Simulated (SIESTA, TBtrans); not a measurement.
# 21 atomic layers of ZnS(001), S-terminated, between Pt(100) leads (relaxed at zero bias, lead layers held): electron transport, part 3 of 3

Aim: how much does the transmission of 21 atomic layers of ZnS(001), S-terminated, between Pt(100) leads (relaxed at zero bias, lead layers held) hang on the level of theory, and what does each level cost? The current runs along the third cell vector; the first and last atoms are layers of the leads.

SIESTA 5.4.2 and TBtrans 5.4.2; PBE, numerical atomic orbitals (DZP), PseudoDojo norm-conserving files converted to PSML; other levels are named step by step (the session's first sound run).

So far, conductance (G₀): step 5 (T(E) at 0 V, case PBE, DZP, periodic) 7.7e-5. Also open channels of the lead: step 5 4.06.

## Step 7: T(E) at 0 V, case basis SZP

This step: PBE, numerical atomic orbitals (SZP), PseudoDojo norm-conserving files converted to PSML; Hamiltonian of the periodic cell between leads' self-energies (TBtrans 5.4.2).

Input file TBT.fdf:

```
TS.Voltage 0 eV
TBT.HS DEV.TSHS
%block TBT.k
  8 0 0 0.0
  0 8 0 0.0
  0 0 1 0.0
%endblock TBT.k
%block TBT.Contour.line
  from -1.02 eV to 1.02 eV
  delta 0.04 eV
  method mid-rule
%endblock TBT.Contour.line
TBT.T.Bulk true
TBT.DOS.Gf true
TBT.T.Eig 3
TBT.Elecs.Eta 0.0001 eV
%include DEV.fdf
```

Started as:

```
> OMP_NUM_THREADS=1 mpirun -n 4 tbtrans TBT.fdf > szp.tbt0.out
```

What it wrote:

```text
[set-up: chosen lines alone; mixer, timer, moment and ruler lines and repeats of a warning are left out throughout]
                           *  WELCOME TO TBtrans  *
reinit: Reading from file TBT.fdf
reinit: System Label: DEV
tbt: Number of transport k-points = 34
tbt: Electronic temperature (reference)             =  300.0000 K
tbt: No applied bias
tbt:           >> Electrodes <<
tbt: >> Left
tbt:   Chemical shift                               =    0.000000 eV
tbt:   Electronic temperature                       =  300.000000 K
[...]
tbt:   Electronic temperature                       =  300.000000 K
tbt:   Electrode self-energy imaginary Eta          =  0.1000E-03 eV
ts:              >> TBtrans contour <<
 Left principal cell is perfect!
 Right principal cell is perfect!
Region (31): [A]-device
  [ 9 -- 39 ]
  [ 1 -- 8 ]
  [ 9 -- 14 ]
  [ 40 -- 47 ]
  [ 33 -- 39 ]
Region (7): [TRI] device region
tbt: [memory] sum of electrode and sparse: 8.065 MB
tbt: Estimated file size of DEV.TBT.nc: 3.798 MB
[...]
Currents (ensure entire Fermi function window):
Left -> Right, V [V] / I [A]:  0.00000     V /  0.00000     A
Left -> Right, V [V] / P [W]:  0.00000     V /  0.00000     W
```

Wall time 93 s (4 MPI ranks of Intel Xeon Platinum 8259CL at 2.50GHz (Skylake/Cascade Lake), shared host); peak memory 0.22 GiB.

Numbers from this step:

```yaml
transmission_at_the_fermi_level: 6.31e-9
conductance: 6.52e-9 G₀
conductance_per_area: 3203668 S/m²
```

One spin. Table of transmission by energy, zero at the Fermi level:

| energy (eV) | transmission |
| --- | --- |
| -1.000 | 8.7e-8 |
| -0.920 | 6.0e-8 |
| -0.800 | 3.4e-8 |
| -0.720 | 2.5e-8 |
| -0.600 | 1.3e-8 |
| -0.520 | 1.1e-8 |
| -0.400 | 8.1e-9 |
| -0.320 | 6.9e-9 |
| -0.200 | 7.3e-9 |
| -0.120 | 5.6e-9 |
| 0.000 | 6.3e-9 |
| 0.120 | 7.6e-9 |
| 0.200 | 6.2e-9 |
| 0.240 | 8.9e-9 |
| 0.320 | 6.3e-9 |
| 0.400 | 6.9e-9 |
| 0.480 | 7.8e-9 |
| 0.600 | 1.0e-8 |
| 0.720 | 1.4e-8 |
| 0.800 | 1.8e-8 |
| 0.880 | 2.3e-8 |
| 1.000 | 3.5e-8 |

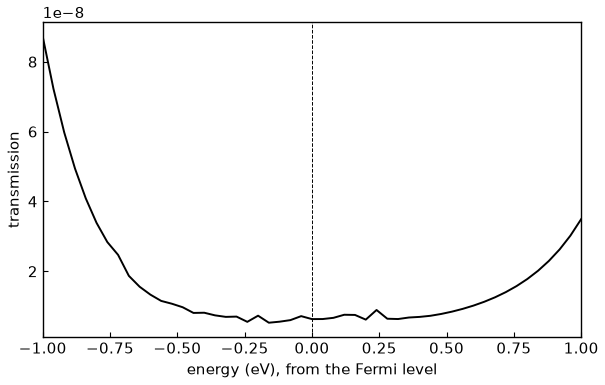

Transmission against energy.

The conductance is 6.5e-9 G0, 8.4e-5 times that of the case PBE, DZP, periodic. The largest eigenchannels at the Fermi level pass 5.9e-9 and 3.9e-10 (means over the transverse mesh). Per area that is a resistance of 3.1e5 Ω µm².

## Step 8: The ladder of levels

This step: transmission of one junction over levels of basis, functional and code, with cost (SIESTA post-processed).

The levels are set side by side. They share one geometry, unless a row names other leads, so they differ by the settings that each row names.

Times from shared hosts. Ladder, by row:

| level | program | T at E_F, sum over listed spins | conductance (G0) | r.m.s. of T(E) from the first row | core-minutes, all zero-bias steps |
| --- | --- | --- | --- | --- | --- |
| PBE, DZP, periodic | TBtrans | 7.37e-5 | 7.72e-5 | 0 | 177.5 |
| basis SZP | TBtrans | 6.31e-9 | 6.52e-9 | 0.01306 | 74.98 |

1e-10 stands for smaller values and for energies where a level's lead has no channel. Table of transmission by energy, zero at the Fermi level:

| energy (eV) | PBE, DZP, periodic | basis SZP |
| --- | --- | --- |
| -1.000 | 1.5e-5 | 8.7e-8 |
| -0.880 | 1.4e-5 | 4.9e-8 |
| -0.760 | 1.4e-5 | 2.8e-8 |
| -0.640 | 1.4e-5 | 1.6e-8 |
| -0.520 | 1.5e-5 | 1.1e-8 |
| -0.400 | 1.8e-5 | 8.1e-9 |
| -0.280 | 2.3e-5 | 7.0e-9 |
| -0.160 | 3.5e-5 | 5.3e-9 |
| -0.040 | 6.0e-5 | 7.2e-9 |
| 0.000 | 7.4e-5 | 6.3e-9 |
| 0.040 | 8.9e-5 | 6.3e-9 |
| 0.160 | 2.4e-4 | 7.5e-9 |
| 0.280 | 0.00104 | 6.4e-9 |
| 0.400 | 0.0109 | 6.9e-9 |
| 0.440 | 0.0155 | 7.3e-9 |
| 0.520 | 0.00693 | 8.4e-9 |
| 0.640 | 0.00392 | 1.1e-8 |
| 0.760 | 0.00510 | 1.6e-8 |
| 0.880 | 0.0125 | 2.3e-8 |
| 1.000 | 0.0698 | 3.5e-8 |

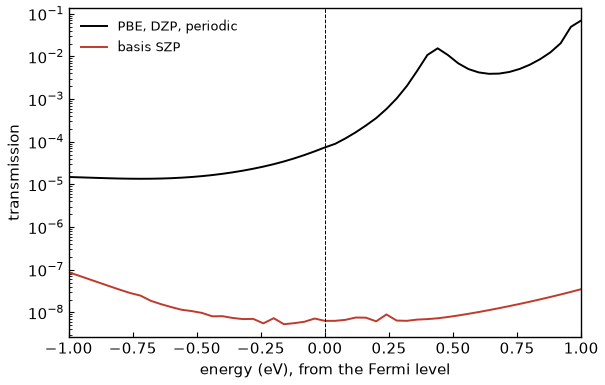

Transmission, plotted against energy.

## Step 9: Outcome

```yaml
conductance_pbe_dzp_periodic: 7.7e-5 G₀
conductance_basis_szp: 6.5e-9 G₀
largest_force_component_left_on_a_free_atom_in_the_relaxation_shown_at_its_settings: 0.0873 eV/Å
```

The conductance is 7.7e-5 G0 by PBE, DZP, periodic and spans 6.5e-9 (basis SZP) to 7.7e-5 G0 (PBE, DZP, periodic) over the 2 levels of the ladder counted here; side tests aren't counted. So the choice decides the result. In the case PBE, DZP, periodic the junction passes 0.0018 % of what the lead's channels allow, which is tunnelling. Among rungs that give a conductance the cost spans 75 to 178 core-minutes on shared hosts, where costs within about 30 % count as alike and the number of cycles enters too; no other level comes within 10 % of the conductance by PBE, DZP, periodic. In the case basis SZP T(E) doesn't run one way near the Fermi level; it lies from 6.0e-9 to 7.2e-9 within 0.08 eV. The transverse mesh and the energy step were not refined, so the conductance is not shown to be converged. The barrier is strained to the lead's lattice, with one termination and registry; semilocal functionals give it too small a gap. Spin-orbit coupling is left out. Of the session's 8 records, 1 is not shown: repeated electrode runs and relaxations, cycles of the same form as earlier ones, some side tests of settings, or summaries that rest on unsound runs.

[Logs are printed without paths, hosts, clocks, repeated set-up lines and the standing remarks that a program may print on its own settings, such as how far it seeks lower states.]

[Hosts, paths, dates, database ids (printed as entryN), source tags and the programs' standing remarks are cut or masked in the printed files.]

[The hand estimate by Mott's formula is printed only where it lies within 25 % of the full integral.]
